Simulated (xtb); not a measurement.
## Energy and gradient calculation of ZrH2SClOF

System: ZrH2SClOF.
Method: GFN2-xTB, GBSA solvent methanol (xtb 6.7.1).

The geometry was optimised with GFN2-xTB.

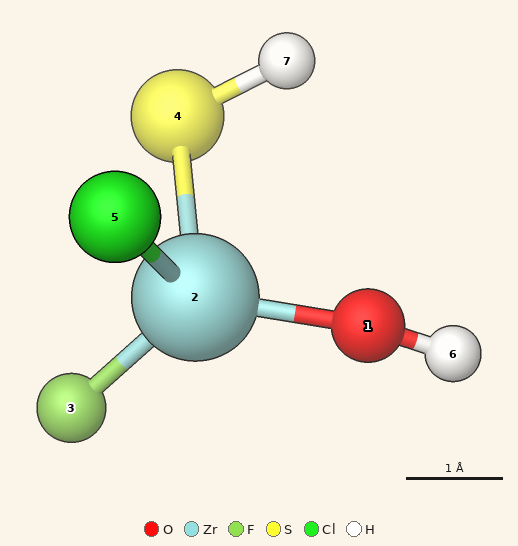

**Figure 1.** The structure as given in the input (ball-and-stick view, seen at a tilt; atoms are numbered from 1 in the order of the input). Sticks mark near contacts.

Input (mol.xyz)
```
7

O     -1.23885300    -0.86106300    -0.43808800
Zr     0.50356100    -0.30273700    -0.35633600
F      1.99418600    -1.37275100    -0.12524300
S      0.50735500     1.06798300     1.66698700
Cl     1.08922300     1.19051700    -1.95732600
H     -2.06200300    -1.33991700    -0.31251100
H     -0.73226900     1.54986900     1.47671800
```

Run on 1 thread of Intel Xeon (Sapphire Rapids), 192 GiB of memory available, shared host.

Launched with:
```bash
xtb mol.xyz --gfn 2 --grad --gbsa methanol > mol.out 2> xtb.err
```

Log
```
* xtb version 6.7.1
   ID    Z sym.   atoms
    1    8 O      1
    2   40 Zr     2
    3    9 F      3
    4   16 S      4
    5   17 Cl     5
    6    1 H      6, 7

           -------------------------------------------------
          |                Calculation Setup                |
           -------------------------------------------------

          program call               : xtb mol.xyz --gfn 2 --grad --gbsa methanol
          coordinate file            : mol.xyz
          omp threads                :                     1

           -------------------------------------------------
          |                 G F N 2 - x T B                 |
           -------------------------------------------------

      * Hamiltonian:
        H0-scaling (s, p, d)           1.850000    2.230000    2.230000
        zeta-weighting                 0.500000
      * Dispersion:
        s8                             2.700000
        a1                             0.520000
        a2                             5.000000
        s9                             5.000000
      * Repulsion:
        kExp                           1.500000    1.000000
        rExp                           1.000000
      * Coulomb:
        alpha                          2.000000
        third order                    shell-resolved
        anisotropic                    true
        a3                             3.000000
        a5                             4.000000
        cn-shift                       1.200000
        cn-exp                         4.000000
        max-rad                        5.000000

      * Solvation model:               GBSA
        Solvent                        methanol
        Parameter file                 internal GFN2-xTB/GBSA
        Dielectric constant                3.2700E+01
        Reference state                gsolv [1 M gas/solution]
        Free energy shift                  3.3569E-03 Eh       2.1065E+00 kcal/mol
        Temperature                        2.9815E+02 K
        Density                            7.9200E-01 kg/L
        Solvent mass                       3.2040E+01 g/mol
        Interaction kernel             Still
        Born radius scaling (c1)           1.6087E+00
        Born radii integrator          GBOBC
        Born offset                        5.6550E-04 a0       1.0686E-03 AA
        H-bond correction              true
        Ion screening                  false
        Surface tension                    1.0000E-05 Eh       1.5569E+01 dyn/cm
        Grid points                               230 per atom

          ...................................................
          :                      SETUP                      :
          :.................................................:
          :  # basis functions                  40          :
          :  # atomic orbitals                  37          :
          :  # shells                           15          :
          :  # electrons                        32          :
          :  max. iterations                   250          :
          :  Hamiltonian                  GFN2-xTB          :
          :  restarted?                      false          :
          :  GBSA solvation                   true          :
          :  PC potential                    false          :
          :  electronic temp.          300.0000000     K    :
          :  accuracy                    1.0000000          :
          :  -> integral cutoff          0.2500000E+02      :
          :  -> integral neglect         0.1000000E-07      :
          :  -> SCF convergence          0.1000000E-05 Eh   :
          :  -> wf. convergence          0.1000000E-03 e    :
          :  Broyden damping             0.4000000          :
          :  net charge                          0          :
          :  unpaired electrons                  0          :
          ...................................................

 iter      E             dE          RMSdq      gap      omega  full diag
   1    -19.4151630 -0.194152E+02  0.756E+00    1.59       0.0  T
   2    -19.5215595 -0.106396E+00  0.533E+00    3.09       1.0  T
   3    -19.5308952 -0.933577E-02  0.331E+00    2.59       1.0  T
   4    -19.5301928  0.702407E-03  0.179E+00    2.12       1.0  T
   5    -19.5312041 -0.101124E-02  0.712E-01    2.60       1.0  T
   6    -19.5320578 -0.853761E-03  0.266E-01    2.47       1.0  T
   7    -19.5321384 -0.805842E-04  0.686E-02    2.44       1.0  T
   8    -19.5321381  0.346332E-06  0.341E-02    2.44       1.1  T
   9    -19.5321399 -0.181693E-05  0.156E-02    2.43       2.4  T
  10    -19.5321401 -0.166028E-06  0.107E-02    2.43       3.5  T
  11    -19.5321401 -0.373600E-07  0.609E-03    2.43       6.2  T
  12    -19.5321402 -0.662573E-07  0.168E-03    2.43      22.6  T
  13    -19.5321402 -0.350630E-08  0.424E-04    2.43      89.1  T
  14    -19.5321402 -0.104322E-09  0.234E-04    2.43     161.4  T

   *** convergence criteria satisfied after 14 iterations ***

         #    Occupation            Energy/Eh            Energy/eV
      -------------------------------------------------------------
         1        2.0000           -1.0981229             -29.8814
       ...           ...                  ...                  ...
        10        2.0000           -0.4779980             -13.0070
        11        2.0000           -0.4735454             -12.8858
        12        2.0000           -0.4707245             -12.8091
        13        2.0000           -0.4535342             -12.3413
        14        2.0000           -0.4519476             -12.2981
        15        2.0000           -0.4167358             -11.3400
        16        2.0000           -0.3943662             -10.7313 (HOMO)
        17                         -0.3050589              -8.3011 (LUMO)
        18                         -0.2970140              -8.0822
        19                         -0.2823226              -7.6824
        20                         -0.2589265              -7.0457
        21                         -0.2494393              -6.7876
       ...                                ...                  ...
        37                          0.8009114              21.7939
      -------------------------------------------------------------
                  HL-Gap            0.0893073 Eh            2.4302 eV
             Fermi-level           -0.3497126 Eh           -9.5162 eV

 SCC (total)                   0 d,  0 h,  0 min,  0.014 sec
 SCC setup                      ...        0 min,  0.000 sec (  2.006%)
 Dispersion                     ...        0 min,  0.000 sec (  0.330%)
 classical contributions        ...        0 min,  0.000 sec (  0.127%)
 integral evaluation            ...        0 min,  0.002 sec ( 15.865%)
 iterations                     ...        0 min,  0.007 sec ( 53.647%)
 molecular gradient             ...        0 min,  0.004 sec ( 26.860%)
 printout                       ...        0 min,  0.000 sec (  1.070%)

         :::::::::::::::::::::::::::::::::::::::::::::::::::::
         ::                     SUMMARY                     ::
         :::::::::::::::::::::::::::::::::::::::::::::::::::::
         :: total energy             -19.460003994286 Eh    ::
         :: total w/o Gsasa/hb       -19.447811037984 Eh    ::
         :: gradient norm              0.014563650958 Eh/a0 ::
         :: HOMO-LUMO gap              2.430175548706 eV    ::
         ::.................................................::
         :: SCC energy               -19.532132377255 Eh    ::
         :: -> isotropic ES            0.103162435481 Eh    ::
         :: -> anisotropic ES         -0.006864099700 Eh    ::
         :: -> anisotropic XC         -0.003440803566 Eh    ::
         :: -> dispersion             -0.004321984007 Eh    ::
         :: -> Gsolv                  -0.019237108473 Eh    ::
         ::    -> Gelec               -0.007044152171 Eh    ::
         ::    -> Gsasa               -0.007671336986 Eh    ::
         ::    -> Ghb                 -0.007878548839 Eh    ::
         ::    -> Gshift               0.003356929523 Eh    ::
         :: repulsion energy           0.072128382969 Eh    ::
         :: add. restraining           0.000000000000 Eh    ::
         :: total charge              -0.000000000000 e     ::
         :::::::::::::::::::::::::::::::::::::::::::::::::::::

           -------------------------------------------------
          |                Property Printout                |
           -------------------------------------------------

    * Orbital Energies and Occupations

         #    Occupation            Energy/Eh            Energy/eV
      -------------------------------------------------------------
         1        2.0000           -1.0981229             -29.8814
       ...           ...                  ...                  ...
         4        2.0000           -0.7339418             -19.9716
         5        2.0000           -0.5791230             -15.7587
         6        2.0000           -0.5200257             -14.1506
         7        2.0000           -0.5147326             -14.0066
         8        2.0000           -0.5132911             -13.9674
         9        2.0000           -0.4991230             -13.5818
        10        2.0000           -0.4779980             -13.0070
        11        2.0000           -0.4735454             -12.8858
        12        2.0000           -0.4707245             -12.8091
        13        2.0000           -0.4535342             -12.3413
        14        2.0000           -0.4519476             -12.2981
        15        2.0000           -0.4167358             -11.3400
        16        2.0000           -0.3943662             -10.7313 (HOMO)
        17                         -0.3050589              -8.3011 (LUMO)
        18                         -0.2970140              -8.0822
        19                         -0.2823226              -7.6824
        20                         -0.2589265              -7.0457
        21                         -0.2494393              -6.7876
        22                         -0.1605071              -4.3676
        23                         -0.0210928              -0.5740
        24                         -0.0188499              -0.5129
        25                         -0.0140090              -0.3812
        26                          0.0001592               0.0043
        27                          0.0298558               0.8124
       ...                                ...                  ...
        37                          0.8009114              21.7939
      -------------------------------------------------------------
                  HL-Gap            0.0893073 Eh            2.4302 eV
             Fermi-level           -0.3497126 Eh           -9.5162 eV

     #   Z          covCN         q      C6AA      α(0)
     1   8 O        1.507    -0.651    26.554     6.949
     2  40 Zr       2.894     1.241    98.610    23.894
     3   9 F        0.641    -0.460    14.339     4.469
     4  16 S        1.726    -0.389   158.157    21.169
     5  17 Cl       0.735    -0.379   111.181    16.128
     6   1 H        0.815     0.403     0.478     1.086
     7   1 H        0.924     0.236     0.934     1.511

 Mol. C6AA /au·bohr⁶  :       1813.667669
 Mol. C8AA /au·bohr⁸  :     102077.146385
 Mol. α(0) /au        :         75.206209

Wiberg/Mayer (AO) data.
largest (>0.10) Wiberg bond orders for each atom

 ---------------------------------------------------------------------------
     #   Z sym  total        # sym  WBO       # sym  WBO       # sym  WBO
 ---------------------------------------------------------------------------
     1   8 O    2.055 --     2 Zr   1.137     6 H    0.789
     2  40 Zr   4.201 --     4 S    1.180     1 O    1.137     5 Cl   0.960
                             3 F    0.839
     3   9 F    0.944 --     2 Zr   0.839
     4  16 S    2.225 --     2 Zr   1.180     7 H    0.898
     5  17 Cl   1.097 --     2 Zr   0.960
     6   1 H    0.838 --     1 O    0.789
     7   1 H    0.944 --     4 S    0.898
 ---------------------------------------------------------------------------

Topologies differ in total number of bonds
Writing topology from bond orders to xtbtopo.mol

molecular dipole:
                 x           y           z       tot (Debye)
 q only:       -2.077      -0.422       0.410
   full:       -2.033      -1.264      -0.299       6.132
molecular quadrupole (traceless):
                xx          xy          yy          xz          yz          zz
 q only:        0.763       2.778       2.366       0.119       3.794      -3.128
  q+dip:        3.443       2.236       2.542      -0.955       3.534      -5.985
   full:        3.909       1.957       2.790      -0.425       3.003      -6.699

           -------------------------------------------------
          | TOTAL ENERGY              -19.460003994286 Eh   |
          | GRADIENT NORM               0.014563650958 Eh/α |
          | HOMO-LUMO GAP               2.430175548706 eV   |
           -------------------------------------------------

------------------------------------------------------------------------
------------------------------------------------------------------------
 total:
 *  cpu-time:     0 d,  0 h,  0 min,  0.029 sec
 * ratio c/w:     1.000 speedup
 SCF:
 *  cpu-time:     0 d,  0 h,  0 min,  0.014 sec
 * ratio c/w:     1.000 speedup
```

Standard error
```
normal termination of xtb
```

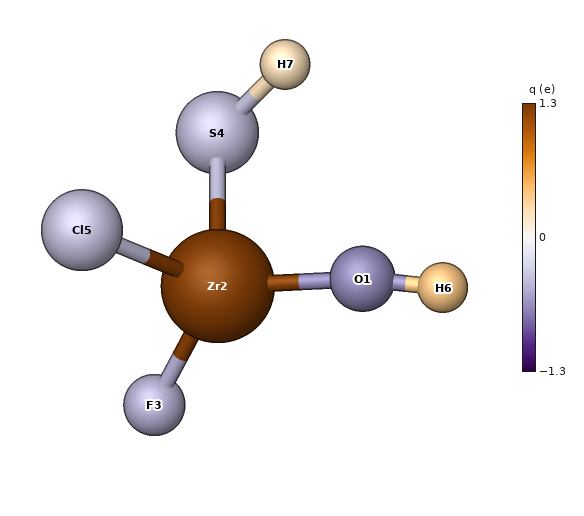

**Figure 2.** Mulliken charges, as the colour of each atom (ball-and-stick view, seen at a tilt; atoms are numbered from 1 in the order of the input). By element: O −0.65, Zr +1.24, F −0.46, S −0.39, Cl −0.38 and H +0.24 to +0.40 e.

Key numbers

| quantity | value |
| --- | --- |
| outcome | converged |
| electrons treated | 32 |
| total energy | −19.460004 hartree |
| dispersion energy | −0.004322 hartree |
| solvation energy | −0.019237 hartree |
| basis functions | 40 |
| largest force | 0.520 eV/Å |
| HOMO | −10.73 eV |
| LUMO | −8.30 eV |
| dipole moment | 6.13 D |
| peak memory | 0.07 GiB |
